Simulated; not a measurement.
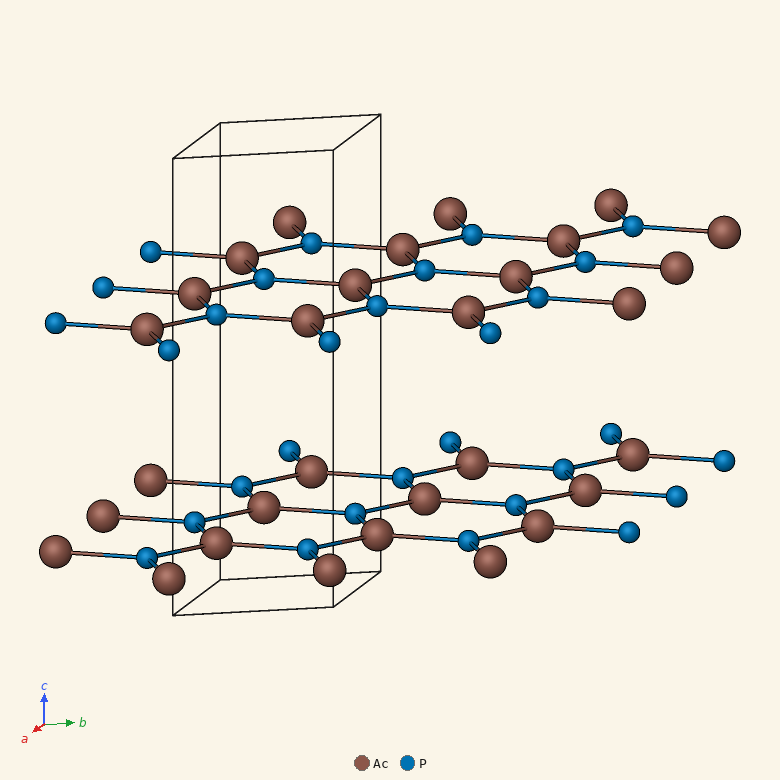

System AcP (space group P6_3/mmc, No. 194); source of the atomic positions: coordinates from a relaxation at fixed volume with the program, DFT PBEsol, scalar-relativistic, plane waves, PAW; the starting structure was generated, so it need not be a known form of this composition.

Bonds are taken as Ac–P below 3.2 Å. The graph is simplified in the usual way: terminal and isolated atoms are pruned, two-connected atoms become edges.

> What kind of net remains, and which atoms are its nodes?

A uninodal 3-connected, two-periodic (layers) net: Ac and P are 3-connected nodes.

> Name the underlying net.

It is the hcb net, known from graphene.

> How do the layers lie?

The layers lie parallel to (001).

> Give the point symbol of each node (shortest cycle at each angle).

Ac and P: 6³.

Time and hardware: a run of the PBEsol fixed-volume relaxation behind this (4 atoms in its input) needed 46 s on 4 threads (processor not recorded). The program was a development build.
